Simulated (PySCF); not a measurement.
NMR shielding calculation, with input and output: C5H10O2Si

- system: C5H10O2Si, SMILES C1CC1[C@H]1CO[SiH2]O1
- method: GIAO PBE0/pcSseg-1 NMR shielding, non-relativistic, gas phase (PySCF 2.14.0)

The geometry comes from this level: GFN2-xTB. Figures and captions count atoms from 1; the log counts them from 0 in places.

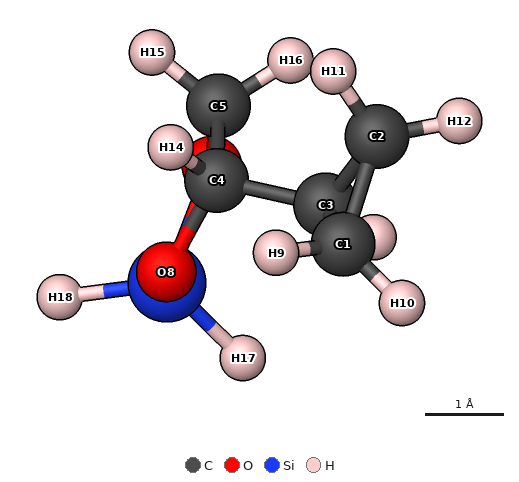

Fig. 1: The input geometry (ball-and-stick view, seen at a tilt; atoms are numbered from 1 in the order of the input). Bond lengths as drawn: C–C 1.50 to 1.55 Å, C–H 1.08 to 1.10 Å, C–O 1.40 to 1.41 Å, H–Si 1.45 Å and O–Si 1.64 Å.

## Results in brief

- outcome: converged
- total energy: −635.947209 hartree
- HOMO: −7.86 eV
- LUMO: 0.68 eV
- dipole moment: 1.05 D
- isotropic shielding, C: 103.7 to 183.5 ppm
- isotropic shielding, O: 276.2 to 309.9 ppm
- isotropic shielding, Si: 352.9 ppm
- isotropic shielding, H: 26.6 to 31.7 ppm
- hardware: 1 CPU thread, shared host
- wall time: 44 s
- peak memory: 1 GiB

Settings noted for this run: PBE0/pcSseg-1.

## The input
```
{"job": {"kind": "nmr", "xc": "PBE0", "basis": "pcSseg-1", "pop": true}, "charge": 0, "multiplicity": 1}
C     -2.046263     0.956900    -0.153137
C     -2.159911    -0.535468    -0.192504
C     -0.820602     0.117717    -0.351247
C      0.207980     0.009790     0.748366
C      1.085988    -1.251851     0.569232
O      2.253678    -0.872413    -0.098216
Si     2.503640     0.746447    -0.002548
O      1.078586     1.112716     0.714887
H     -2.167755     1.453383     0.797221
H     -2.417342     1.525407    -0.991552
H     -2.363868    -1.055936     0.731236
H     -2.610971    -0.996981    -1.057546
H     -0.368404     0.117661    -1.335759
H     -0.285669     0.004203     1.726709
H      1.353620    -1.674504     1.543223
H      0.569557    -2.012328    -0.021445
H      2.615277     1.259151    -1.357902
H      3.563699     1.102423     0.925048
```

The first line tells a small driver script what to run in PySCF; the rest is the geometry in Å.

Run as:
```bash
OMP_NUM_THREADS=1 python <driver script> task.json out
```

## What the program printed
```
coarse grid: 15432 points
cycle   1  E = -635.7286647568  dE =  1.407e+00  |g| = 9.033e-01  |ddm| = 3.835e+00
cycle   2  E = -635.5564115896  dE =  1.723e-01  |g| = 1.335e+00  |ddm| = 1.919e+00
cycle   3  E = -635.8764298376  dE = -3.200e-01  |g| = 8.187e-02  |ddm| = 1.281e+00
cycle   4  E = -635.8774401914  dE = -1.010e-03  |g| = 4.149e-02  |ddm| = 9.573e-02
cycle   5  E = -635.8778495946  dE = -4.094e-04  |g| = 7.168e-03  |ddm| = 4.249e-02
cycle   6  E = -635.8778586394  dE = -9.045e-06  |g| = 2.749e-03  |ddm| = 7.438e-03
final grid: 144104 points
cycle   7  E = -635.9471746288  dE = -3.539e-05  |g| = 1.336e-02  |ddm| = 3.144e-02
cycle   8  E = -635.9471361656  dE =  3.846e-05  |g| = 1.982e-02  |ddm| = 2.538e-02
cycle   9  E = -635.9472083214  dE = -7.216e-05  |g| = 1.252e-03  |ddm| = 1.592e-02
cycle  10  E = -635.9472086511  dE = -3.297e-07  |g| = 2.434e-04  |ddm| = 1.257e-03
cycle  11  E = -635.9472086618  dE = -1.067e-08  |g| = 1.070e-04  |ddm| = 3.121e-04
cycle  12  E = -635.9472086638  dE = -1.961e-09  |g| = 3.119e-05  |ddm| = 1.078e-04
cycle  13  E = -635.9472086640  dE = -1.785e-10  |g| = 6.347e-06  |ddm| = 3.031e-05
```

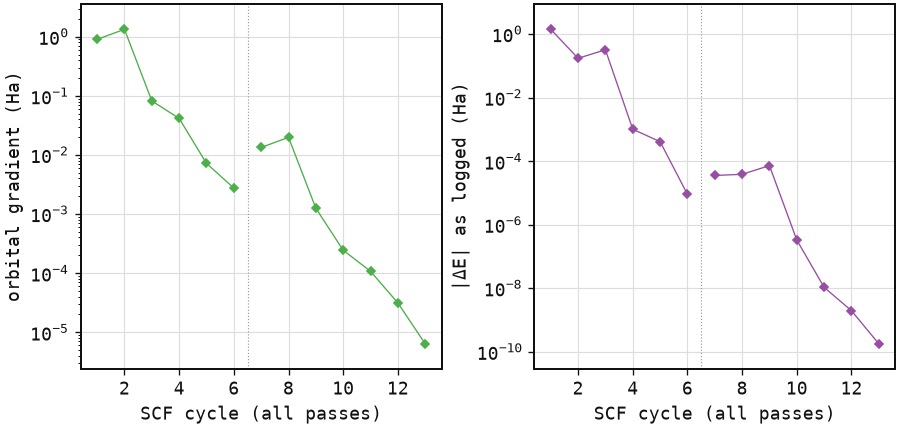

Fig. 2: Convergence of the self-consistent field: orbital gradient and size of the energy change against the SCF cycle. The dotted line marks the change from a coarse to the final integration grid. The first 6 cycles use a coarse grid, the final grid takes over at cycle 7, and the field converges after 13 cycles in all.

```
converged SCF energy = -635.9472086640

GIAO shielding tensors (ppm)
atom      isotropic    diamagn.    paramagn.     s11        s22        s33       span
  0 C      180.341     253.367     -73.026    150.681    177.077    213.266     62.585
  1 C      183.547     254.217     -70.670    157.234    179.565    213.841     56.608
  2 C      166.039     247.391     -81.352    127.445    158.910    211.762     84.317
  3 C      103.662     244.103    -140.440     78.627     96.658    135.702     57.075
  4 C      115.408     246.827    -131.419     89.081    108.724    148.419     59.338
  5 O      309.884     395.233     -85.349    266.353    278.119    385.180    118.827
  6 Si     352.885     881.391    -528.505    330.156    335.760    392.740     62.584
  7 O      276.189     397.525    -121.336    237.622    270.942    320.001     82.379
  8 H       31.260      31.465      -0.205     25.879     28.182     39.719     13.839
  9 H       31.027      30.705       0.321     25.413     26.449     41.219     15.806
 10 H       31.665      31.887      -0.221     26.152     28.827     40.017     13.866
 11 H       31.283      30.880       0.403     25.683     26.539     41.627     15.944
 12 H       30.795      33.007      -2.213     23.940     30.831     37.613     13.673
 13 H       28.448      32.561      -4.113     24.449     28.816     32.078      7.629
 14 H       27.474      30.188      -2.714     22.063     26.837     33.522     11.459
 15 H       27.442      30.878      -3.435     22.839     27.973     31.514      8.675
 16 H       26.566      30.122      -3.556     23.020     23.901     32.779      9.759
 17 H       26.683      29.004      -2.321     22.882     23.486     33.680     10.798
```

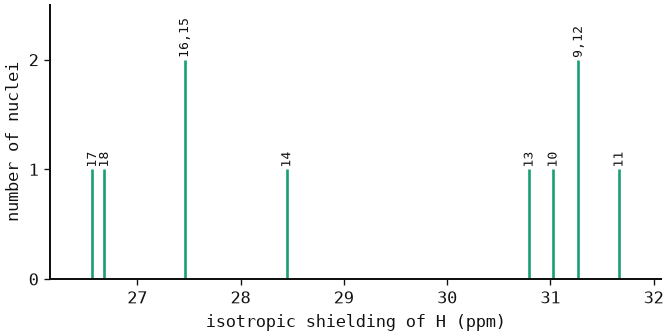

Fig. 3: Isotropic shieldings of the hydrogen nuclei in this fixed geometry, labelled by atom number; shielding grows to the right, so chemical shift grows to the left. The least shielded is H17 (26.6 ppm), the most shielded H11 (31.7 ppm).

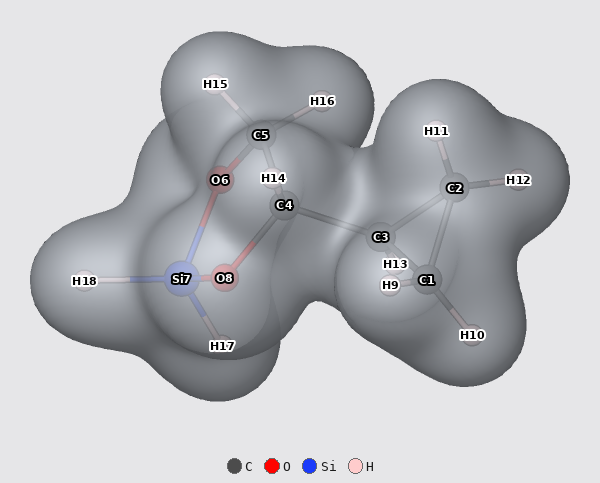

Fig. 4: Isosurface of the electron density at 0.1 e/Å³ (grey), seen at a tilt. At this value the surface is in one piece. On the grid the lowest density along these lines, outside the cores, is 1.8 e/Å³ (C–O, 1.40 Å), 1.6 e/Å³ (C–C, 1.50 Å), 1 e/Å³ (Si–O, 1.64 Å) and 1.9 e/Å³ (C–H, 1.08 Å).

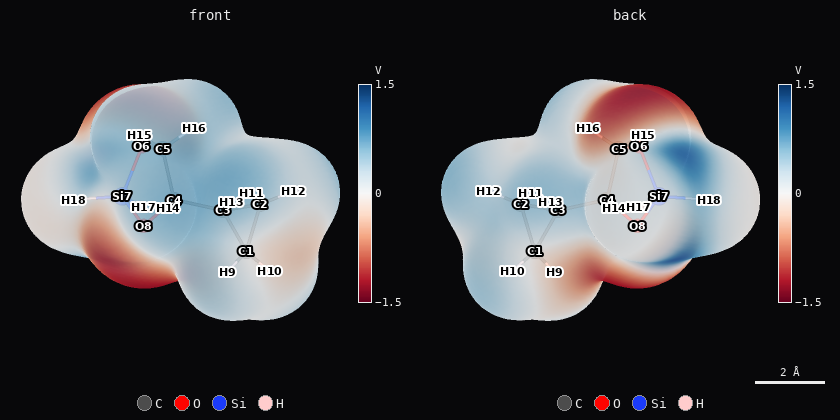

Fig. 5: The molecular electrostatic potential painted on the density surface at 0.001 e/bohr³, seen at a tilt and from behind; the colour scale runs from red (negative) to blue (positive).

Hardware: one thread of Arm Neoverse V1. The machine was shared with other jobs.
